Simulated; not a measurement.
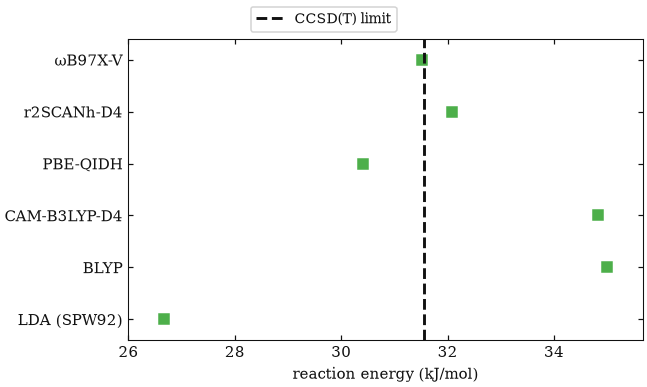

Electronic reaction energy of CH₇B₂FOSi (BBO[SiH](C)F) + SiNH₄F (N[SiH2]F) → CH₇F₂NSi₂ (C[SiH](F)N[SiH2]F) + B₂H₄O (BBO) (SMILES in brackets) at several levels (functionals in def2-TZVPP unless a basis is named), isolated molecules at PBE0-D4 triple-zeta geometries, minima by their frequencies, no zero-point or thermal terms. The line is frozen-core CCSD(T) at the basis limit (MP2 extrapolated from triple and quadruple zeta, plus CCSD(T) less MP2 in a smaller set). PBE-QIDH holds a correlation term that converges slowly with the basis, so part of the distance to the limit is basis error. No dispersion term is added to PBE-QIDH and BLYP.

Question: What range do the values span, the line included?

Answer: From 26.7 kJ/mol (LDA (SPW92)) to 35.0 kJ/mol (BLYP).

Question: Which level comes closest to the line (CCSD(T) limit), and which misses most?

Answer: Closest ωB97X-V (31.5 kJ/mol), against 31.6 kJ/mol; farthest LDA (SPW92) (26.7 kJ/mol).

Caveats: one conformer of each flexible molecule.
